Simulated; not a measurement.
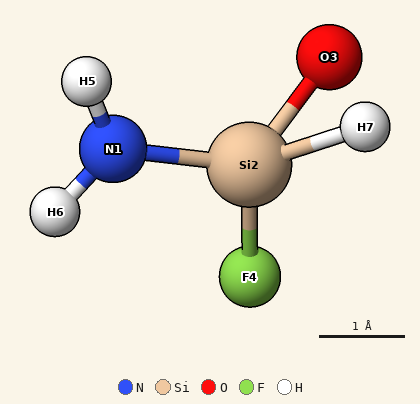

*The structure as given in the input (ball-and-stick view, seen at a tilt; atoms are numbered from 1 in the order of the input).*

Bond lengths as drawn: F–Si 1.61 Å, H–N 1.01 Å, H–Si 1.60 Å, N–Si 1.69 Å and O–Si 1.62 Å.

# Run report: SiNH3OF, molecular dynamics (part 1 of 3)

The run: molecular dynamics of SiNH3OF, multiplicity 2. Method and program: UKS PBE0-D4/def2-SVP.

It belongs to a series of runs on one base structure; here: dynamics from the highest image of the converged band. Figures and captions count atoms from 1; the log counts them from 0 in places.

**Input**
```yaml
crystal:
  periodic: [false, false, false]
  atoms:
    - { symbol: "N", position_ang: [-0.391822, 1.060727, 0.030127] }
    - { symbol: Si, position_ang: [0.077834, -0.559131, 0.030228] }
    - { symbol: O, position_ang: [1.13001, -1.144411, -1.046486] }
    - { symbol: F, position_ang: [-1.248208, -1.384447, 0.438064] }
    - { symbol: H, position_ang: [0.22884, 1.80626, -0.259344] }
    - { symbol: H, position_ang: [-1.24345, 1.38498, 0.472064] }
    - { symbol: H, position_ang: [1.507996, -1.232077, 0.289645] }
magnetization:
  spin_polarized: true
  initial_magnetization: 1
basis:
  gaussian: { orbitals: def2-SVP }
hamiltonian:
  xc: pbe0
  dispersion: d4
md:
  timestep: 0.5
  n_steps: 200
  ensemble: nve
  temperature: 300.0
  initial_velocities: maxwell_boltzmann
  seed: 10359
```

Run as:
```bash
dft run input.yaml --threads 2 --pin off --max-ram 3072MiB --backend cpu --events-out ev --progress --plain --runs-dir out
```

**What the program printed**
```
Engine: dft, x86_64-unknown-linux-gnu
Functional definition: PBE0
  parameter a = 0.25
  parameter kappa = 0.804
  parameter beta = 0.06672455060314922
  exchange = (1 - a)*pbe_x(kappa = kappa, mu = beta*pi^2/3) + a*exact_x
  correlation = pbe_c(beta = beta)
768 factors; integrals over basis functions are off by at most 3.4e-4 eV
mean field evaluation 1: about -14154.9349 eV, gradient 4.8e1 eV
mean field evaluation 2: about -14137.3717 eV, gradient 8.0e1 eV
mean field evaluation 4: about -14163.4957 eV, gradient 4.2e0 eV
mean field evaluation 8: about -14163.5829 eV, gradient 2.6e-1 eV
mean field evaluation 16: about -14163.5835 eV, gradient 8.0e-5 eV
mean field -14163.58350130 eV, -520.5020932510 hartree, gradient 3.6e-5 eV, S^2 0.755086; 0 other end points of the search recorded, 0 dependent functions left out
the calculation of the forces begins
reference -14163.58352349 eV, -520.5020940666 hartree; 21, 20 occupied and 54, 55 virtual orbitals, 768 factors
md step     0: t =     0.00 fs  T =   300.0 K  F+E_penalty+E_count = -14163.67966433 eV  E_kin = 0.193890 eV  conserved = -14163.48577433 eV  (30 SCF iters)
these checks for a lower state are left out or cut short: starts, cluster_reference, orbital_swaps, neighbouring_geometries, increment
768 factors; integrals over basis functions are off by at most 3.4e-4 eV
mean field -14163.58179429 eV, -520.5020305197 hartree, gradient 1.8e-5 eV, S^2 0.755015; 0 other end points of the search recorded, 0 dependent functions left out
the calculation of the forces begins
reference -14163.58181652 eV, -520.5020313366 hartree; 21, 20 occupied and 54, 55 virtual orbitals, 768 factors
md step     1: t =     0.50 fs  T =   297.5 K  F+E_penalty+E_count = -14163.67800381 eV  E_kin = 0.192249 eV  conserved = -14163.48575465 eV  (29 SCF iters)
[... from here on the SCF iterations and repeated set-up lines of each step are left out, up to the last step ...]
md step     2: t =     1.00 fs  T =   290.6 K  F+E_penalty+E_count = -14163.67348118 eV  E_kin = 0.187795 eV  conserved = -14163.48568648 eV  (29 SCF iters)
md step     3: t =     1.50 fs  T =   281.0 K  F+E_penalty+E_count = -14163.66719866 eV  E_kin = 0.181598 eV  conserved = -14163.48560051 eV  (29 SCF iters)
md step     4: t =     2.00 fs  T =   270.8 K  F+E_penalty+E_count = -14163.66053631 eV  E_kin = 0.175006 eV  conserved = -14163.48553067 eV  (29 SCF iters)
md step     5: t =     2.50 fs  T =   261.7 K  F+E_penalty+E_count = -14163.65461696 eV  E_kin = 0.169116 eV  conserved = -14163.48550137 eV  (28 SCF iters)
md step     6: t =     3.00 fs  T =   254.4 K  F+E_penalty+E_count = -14163.64991390 eV  E_kin = 0.164393 eV  conserved = -14163.48552098 eV  (29 SCF iters)
md step     7: t =     3.50 fs  T =   248.4 K  F+E_penalty+E_count = -14163.64612217 eV  E_kin = 0.160544 eV  conserved = -14163.48557846 eV  (28 SCF iters)
md step     8: t =     4.00 fs  T =   242.4 K  F+E_penalty+E_count = -14163.64233554 eV  E_kin = 0.156689 eV  conserved = -14163.48564657 eV  (29 SCF iters)
md step     9: t =     4.50 fs  T =   234.9 K  F+E_penalty+E_count = -14163.63747979 eV  E_kin = 0.151789 eV  conserved = -14163.48569033 eV  (29 SCF iters)
md step    10: t =     5.00 fs  T =   224.6 K  F+E_penalty+E_count = -14163.63086368 eV  E_kin = 0.145183 eV  conserved = -14163.48568054 eV  (29 SCF iters)
md step    11: t =     5.50 fs  T =   212.0 K  F+E_penalty+E_count = -14163.62263116 eV  E_kin = 0.137022 eV  conserved = -14163.48560905 eV  (29 SCF iters)
md step    12: t =     6.00 fs  T =   198.6 K  F+E_penalty+E_count = -14163.61388067 eV  E_kin = 0.128383 eV  conserved = -14163.48549757 eV  (29 SCF iters)
md step    13: t =     6.50 fs  T =   187.1 K  F+E_penalty+E_count = -14163.60632458 eV  E_kin = 0.120933 eV  conserved = -14163.48539142 eV  (29 SCF iters)
md step    14: t =     7.00 fs  T =   179.9 K  F+E_penalty+E_count = -14163.60159478 eV  E_kin = 0.116258 eV  conserved = -14163.48533673 eV  (28 SCF iters)
md step    15: t =     7.50 fs  T =   178.2 K  F+E_penalty+E_count = -14163.60054364 eV  E_kin = 0.115190 eV  conserved = -14163.48535329 eV  (28 SCF iters)
md step    16: t =     8.00 fs  T =   181.8 K  F+E_penalty+E_count = -14163.60294462 eV  E_kin = 0.117522 eV  conserved = -14163.48542249 eV  (28 SCF iters)
md step    17: t =     8.50 fs  T =   189.2 K  F+E_penalty+E_count = -14163.60777259 eV  E_kin = 0.122273 eV  conserved = -14163.48549942 eV  (29 SCF iters)
md step    18: t =     9.00 fs  T =   198.6 K  F+E_penalty+E_count = -14163.61388406 eV  E_kin = 0.128344 eV  conserved = -14163.48554012 eV  (29 SCF iters)
md step    19: t =     9.50 fs  T =   209.1 K  F+E_penalty+E_count = -14163.62069326 eV  E_kin = 0.135169 eV  conserved = -14163.48552400 eV  (29 SCF iters)
md step    20: t =    10.00 fs  T =   221.3 K  F+E_penalty+E_count = -14163.62849724 eV  E_kin = 0.143037 eV  conserved = -14163.48546035 eV  (30 SCF iters)
md step    21: t =    10.50 fs  T =   236.7 K  F+E_penalty+E_count = -14163.63834254 eV  E_kin = 0.152963 eV  conserved = -14163.48537951 eV  (29 SCF iters)
md step    22: t =    11.00 fs  T =   257.2 K  F+E_penalty+E_count = -14163.65155899 eV  E_kin = 0.166241 eV  conserved = -14163.48531776 eV  (31 SCF iters)
md step    23: t =    11.50 fs  T =   284.5 K  F+E_penalty+E_count = -14163.66919274 eV  E_kin = 0.183889 eV  conserved = -14163.48530343 eV  (31 SCF iters)
md step    24: t =    12.00 fs  T =   319.1 K  F+E_penalty+E_count = -14163.69155690 eV  E_kin = 0.206208 eV  conserved = -14163.48534847 eV  (31 SCF iters)
md step    25: t =    12.50 fs  T =   359.9 K  F+E_penalty+E_count = -14163.71804110 eV  E_kin = 0.232596 eV  conserved = -14163.48544528 eV  (31 SCF iters)
md step    26: t =    13.00 fs  T =   404.9 K  F+E_penalty+E_count = -14163.74723310 eV  E_kin = 0.261665 eV  conserved = -14163.48556855 eV  (31 SCF iters)
md step    27: t =    13.50 fs  T =   451.2 K  F+E_penalty+E_count = -14163.77731869 eV  E_kin = 0.291636 eV  conserved = -14163.48568316 eV  (32 SCF iters)
md step    28: t =    14.00 fs  T =   496.5 K  F+E_penalty+E_count = -14163.80663501 eV  E_kin = 0.320879 eV  conserved = -14163.48575579 eV  (33 SCF iters)
md step    29: t =    14.50 fs  T =   539.1 K  F+E_penalty+E_count = -14163.83417914 eV  E_kin = 0.348408 eV  conserved = -14163.48577119 eV  (33 SCF iters, 3 dispersion substeps)
md step    30: t =    15.00 fs  T =   578.8 K  F+E_penalty+E_count = -14163.85983648 eV  E_kin = 0.374095 eV  conserved = -14163.48574119 eV  (33 SCF iters, 3 dispersion substeps)
md step    31: t =    15.50 fs  T =   616.6 K  F+E_penalty+E_count = -14163.88418344 eV  E_kin = 0.398481 eV  conserved = -14163.48570276 eV  (34 SCF iters, 3 dispersion substeps)
md step    32: t =    16.00 fs  T =   653.3 K  F+E_penalty+E_count = -14163.90791392 eV  E_kin = 0.422215 eV  conserved = -14163.48569891 eV  (35 SCF iters, 3 dispersion substeps)
md step    33: t =    16.50 fs  T =   689.2 K  F+E_penalty+E_count = -14163.93118047 eV  E_kin = 0.445427 eV  conserved = -14163.48575314 eV  (35 SCF iters, 3 dispersion substeps)
md step    34: t =    17.00 fs  T =   723.2 K  F+E_penalty+E_count = -14163.95323413 eV  E_kin = 0.467380 eV  conserved = -14163.48585461 eV  (36 SCF iters, 3 dispersion substeps)
md step    35: t =    17.50 fs  T =   752.9 K  F+E_penalty+E_count = -14163.97258764 eV  E_kin = 0.486623 eV  conserved = -14163.48596438 eV  (36 SCF iters, 3 dispersion substeps)
md step    36: t =    18.00 fs  T =   776.1 K  F+E_penalty+E_count = -14163.98760693 eV  E_kin = 0.501568 eV  conserved = -14163.48603844 eV  (36 SCF iters, 3 dispersion substeps)
md step    37: t =    18.50 fs  T =   790.9 K  F+E_penalty+E_count = -14163.99718820 eV  E_kin = 0.511138 eV  conserved = -14163.48605054 eV  (36 SCF iters, 3 dispersion substeps)
md step    38: t =    19.00 fs  T =   797.1 K  F+E_penalty+E_count = -14164.00117299 eV  E_kin = 0.515171 eV  conserved = -14163.48600188 eV  (45 SCF iters, 3 dispersion substeps)
md step    39: t =    19.50 fs  T =   796.0 K  F+E_penalty+E_count = -14164.00034359 eV  E_kin = 0.514427 eV  conserved = -14163.48591624 eV  (37 SCF iters, 3 dispersion substeps)
md step    40: t =    20.00 fs  T =   789.5 K  F+E_penalty+E_count = -14163.99606254 eV  E_kin = 0.510236 eV  conserved = -14163.48582695 eV  (39 SCF iters, 3 dispersion substeps)
md step    41: t =    20.50 fs  T =   779.8 K  F+E_penalty+E_count = -14163.98975095 eV  E_kin = 0.503987 eV  conserved = -14163.48576434 eV  (41 SCF iters, 3 dispersion substeps)
md step    42: t =    21.00 fs  T =   768.5 K  F+E_penalty+E_count = -14163.98241200 eV  E_kin = 0.496666 eV  conserved = -14163.48574577 eV  (42 SCF iters, 3 dispersion substeps)
md step    43: t =    21.50 fs  T =   756.0 K  F+E_penalty+E_count = -14163.97435455 eV  E_kin = 0.488583 eV  conserved = -14163.48577146 eV  (43 SCF iters, 3 dispersion substeps)
md step    44: t =    22.00 fs  T =   741.7 K  F+E_penalty+E_count = -14163.96519154 eV  E_kin = 0.479367 eV  conserved = -14163.48582444 eV  (41 SCF iters, 3 dispersion substeps)
md step    45: t =    22.50 fs  T =   724.5 K  F+E_penalty+E_count = -14163.95411097 eV  E_kin = 0.468235 eV  conserved = -14163.48587557 eV  (42 SCF iters, 3 dispersion substeps)
md step    46: t =    23.00 fs  T =   703.1 K  F+E_penalty+E_count = -14163.94033616 eV  E_kin = 0.454443 eV  conserved = -14163.48589347 eV  (45 SCF iters, 3 dispersion substeps)
md step    47: t =    23.50 fs  T =   677.3 K  F+E_penalty+E_count = -14163.92361372 eV  E_kin = 0.437756 eV  conserved = -14163.48585809 eV  (44 SCF iters, 3 dispersion substeps)
md step    48: t =    24.00 fs  T =   647.9 K  F+E_penalty+E_count = -14163.90451718 eV  E_kin = 0.418745 eV  conserved = -14163.48577266 eV  (59 SCF iters, 3 dispersion substeps)
md step    49: t =    24.50 fs  T =   616.9 K  F+E_penalty+E_count = -14163.88438583 eV  E_kin = 0.398719 eV  conserved = -14163.48566635 eV  (60 SCF iters, 3 dispersion substeps)
md step    50: t =    25.00 fs  T =   586.9 K  F+E_penalty+E_count = -14163.86486753 eV  E_kin = 0.379285 eV  conserved = -14163.48558238 eV  (47 SCF iters, 3 dispersion substeps)
md step    51: t =    25.50 fs  T =   559.7 K  F+E_penalty+E_count = -14163.84725638 eV  E_kin = 0.361702 eV  conserved = -14163.48555442 eV  (47 SCF iters, 3 dispersion substeps)
md step    52: t =    26.00 fs  T =   536.0 K  F+E_penalty+E_count = -14163.83197876 eV  E_kin = 0.346392 eV  conserved = -14163.48558713 eV  (47 SCF iters, 3 dispersion substeps)
md step    53: t =    26.50 fs  T =   515.0 K  F+E_penalty+E_count = -14163.81852551 eV  E_kin = 0.332873 eV  conserved = -14163.48565299 eV  (58 SCF iters, 3 dispersion substeps)
md step    54: t =    27.00 fs  T =   495.4 K  F+E_penalty+E_count = -14163.80587236 eV  E_kin = 0.320163 eV  conserved = -14163.48570899 eV  (48 SCF iters, 3 dispersion substeps)
md step    55: t =    27.50 fs  T =   475.7 K  F+E_penalty+E_count = -14163.79314305 eV  E_kin = 0.307424 eV  conserved = -14163.48571930 eV  (50 SCF iters, 3 dispersion substeps)
md step    56: t =    28.00 fs  T =   455.7 K  F+E_penalty+E_count = -14163.78016382 eV  E_kin = 0.294492 eV  conserved = -14163.48567224 eV  (50 SCF iters, 3 dispersion substeps)
md step    57: t =    28.50 fs  T =   436.5 K  F+E_penalty+E_count = -14163.76765932 eV  E_kin = 0.282079 eV  conserved = -14163.48558080 eV  (44 SCF iters, 3 dispersion substeps)
md step    58: t =    29.00 fs  T =   420.2 K  F+E_penalty+E_count = -14163.75705865 eV  E_kin = 0.271585 eV  conserved = -14163.48547356 eV  (96 SCF iters, 3 dispersion substeps)
md step    59: t =    29.50 fs  T =   409.5 K  F+E_penalty+E_count = -14163.75004577 eV  E_kin = 0.264662 eV  conserved = -14163.48538399 eV  (55 SCF iters, 3 dispersion substeps)
md step    60: t =    30.00 fs  T =   406.5 K  F+E_penalty+E_count = -14163.74804403 eV  E_kin = 0.262708 eV  conserved = -14163.48533645 eV  (45 SCF iters, 3 dispersion substeps)
md step    61: t =    30.50 fs  T =   412.3 K  F+E_penalty+E_count = -14163.75182056 eV  E_kin = 0.266479 eV  conserved = -14163.48534141 eV  (56 SCF iters, 3 dispersion substeps)
md step    62: t =    31.00 fs  T =   426.9 K  F+E_penalty+E_count = -14163.76131625 eV  E_kin = 0.275923 eV  conserved = -14163.48539275 eV  (45 SCF iters, 3 dispersion substeps)
md step    63: t =    31.50 fs  T =   449.1 K  F+E_penalty+E_count = -14163.77574508 eV  E_kin = 0.290276 eV  conserved = -14163.48546911 eV  (54 SCF iters, 3 dispersion substeps)
md step    64: t =    32.00 fs  T =   477.2 K  F+E_penalty+E_count = -14163.79393203 eV  E_kin = 0.308391 eV  conserved = -14163.48554100 eV  (45 SCF iters, 3 dispersion substeps)
md step    65: t =    32.50 fs  T =   509.4 K  F+E_penalty+E_count = -14163.81477530 eV  E_kin = 0.329193 eV  conserved = -14163.48558219 eV  (55 SCF iters, 3 dispersion substeps)
md step    66: t =    33.00 fs  T =   544.7 K  F+E_penalty+E_count = -14163.83764957 eV  E_kin = 0.352066 eV  conserved = -14163.48558315 eV  (55 SCF iters, 3 dispersion substeps)
md step    67: t =    33.50 fs  T =   583.3 K  F+E_penalty+E_count = -14163.86254633 eV  E_kin = 0.376988 eV  conserved = -14163.48555869 eV  (41 SCF iters, 3 dispersion substeps)
md step    68: t =    34.00 fs  T =   625.6 K  F+E_penalty+E_count = -14163.88983821 eV  E_kin = 0.404295 eV  conserved = -14163.48554337 eV  (51 SCF iters, 3 dispersion substeps)
md step    69: t =    34.50 fs  T =   671.8 K  F+E_penalty+E_count = -14163.91974961 eV  E_kin = 0.434177 eV  conserved = -14163.48557247 eV  (47 SCF iters, 3 dispersion substeps)
md step    70: t =    35.00 fs  T =   721.3 K  F+E_penalty+E_count = -14163.95182263 eV  E_kin = 0.466163 eV  conserved = -14163.48565931 eV  (50 SCF iters, 3 dispersion substeps)
md step    71: t =    35.50 fs  T =   772.0 K  F+E_penalty+E_count = -14163.98471530 eV  E_kin = 0.498930 eV  conserved = -14163.48578543 eV  (57 SCF iters, 3 dispersion substeps)
md step    72: t =    36.00 fs  T =   820.9 K  F+E_penalty+E_count = -14164.01648530 eV  E_kin = 0.530575 eV  conserved = -14163.48591007 eV  (45 SCF iters, 3 dispersion substeps)
md step    73: t =    36.50 fs  T =   865.3 K  F+E_penalty+E_count = -14164.04521788 eV  E_kin = 0.559225 eV  conserved = -14163.48599249 eV  (45 SCF iters, 3 dispersion substeps)
md step    74: t =    37.00 fs  T =   903.1 K  F+E_penalty+E_count = -14164.06966048 eV  E_kin = 0.583651 eV  conserved = -14163.48600945 eV  (53 SCF iters, 3 dispersion substeps)
md step    75: t =    37.50 fs  T =   933.9 K  F+E_penalty+E_count = -14164.08956765 eV  E_kin = 0.603601 eV  conserved = -14163.48596639 eV  (46 SCF iters, 3 dispersion substeps)
md step    76: t =    38.00 fs  T =   958.9 K  F+E_penalty+E_count = -14164.10562764 eV  E_kin = 0.619738 eV  conserved = -14163.48588974 eV  (45 SCF iters, 3 dispersion substeps)
md step    77: t =    38.50 fs  T =   979.8 K  F+E_penalty+E_count = -14164.11906147 eV  E_kin = 0.633248 eV  conserved = -14163.48581350 eV  (51 SCF iters, 3 dispersion substeps)
md step    78: t =    39.00 fs  T =   998.5 K  F+E_penalty+E_count = -14164.13108752 eV  E_kin = 0.645320 eV  conserved = -14163.48576716 eV  (45 SCF iters, 3 dispersion substeps)
md step    79: t =    39.50 fs  T =  1016.1 K  F+E_penalty+E_count = -14164.14245164 eV  E_kin = 0.656685 eV  conserved = -14163.48576688 eV  (44 SCF iters, 3 dispersion substeps)
md step    80: t =    40.00 fs  T =  1032.6 K  F+E_penalty+E_count = -14164.15317083 eV  E_kin = 0.667360 eV  conserved = -14163.48581061 eV  (45 SCF iters, 3 dispersion substeps)
md step    81: t =    40.50 fs  T =  1047.0 K  F+E_penalty+E_count = -14164.16256519 eV  E_kin = 0.676686 eV  conserved = -14163.48587902 eV  (44 SCF iters, 3 dispersion substeps)
md step    82: t =    41.00 fs  T =  1057.7 K  F+E_penalty+E_count = -14164.16956505 eV  E_kin = 0.683624 eV  conserved = -14163.48594138 eV  (43 SCF iters, 3 dispersion substeps)
md step    83: t =    41.50 fs  T =  1063.3 K  F+E_penalty+E_count = -14164.17319370 eV  E_kin = 0.687227 eV  conserved = -14163.48596716 eV  (53 SCF iters, 3 dispersion substeps)
md step    84: t =    42.00 fs  T =  1063.1 K  F+E_penalty+E_count = -14164.17304020 eV  E_kin = 0.687100 eV  conserved = -14163.48594010 eV  (52 SCF iters, 3 dispersion substeps)
md step    85: t =    42.50 fs  T =  1057.8 K  F+E_penalty+E_count = -14164.16950188 eV  E_kin = 0.683633 eV  conserved = -14163.48586933 eV  (55 SCF iters, 3 dispersion substeps)
md step    86: t =    43.00 fs  T =  1048.8 K  F+E_penalty+E_count = -14164.16363813 eV  E_kin = 0.677851 eV  conserved = -14163.48578744 eV  (43 SCF iters, 3 dispersion substeps)
md step    87: t =    43.50 fs  T =  1038.1 K  F+E_penalty+E_count = -14164.15666668 eV  E_kin = 0.670932 eV  conserved = -14163.48573436 eV  (43 SCF iters, 3 dispersion substeps)
md step    88: t =    44.00 fs  T =  1026.8 K  F+E_penalty+E_count = -14164.14935400 eV  E_kin = 0.663620 eV  conserved = -14163.48573423 eV  (43 SCF iters, 3 dispersion substeps)
md step    89: t =    44.50 fs  T =  1014.8 K  F+E_penalty+E_count = -14164.14165101 eV  E_kin = 0.655871 eV  conserved = -14163.48577965 eV  (42 SCF iters, 3 dispersion substeps)
```

The PBE0-D4/def2-SVP dynamics run behind this (7 atoms in its input) took 6.3 min (wall time) on 2 threads of AMD EPYC 7R43 (Zen 3), with a peak memory of 0.21 GiB. The host was shared, and the program was a development build.
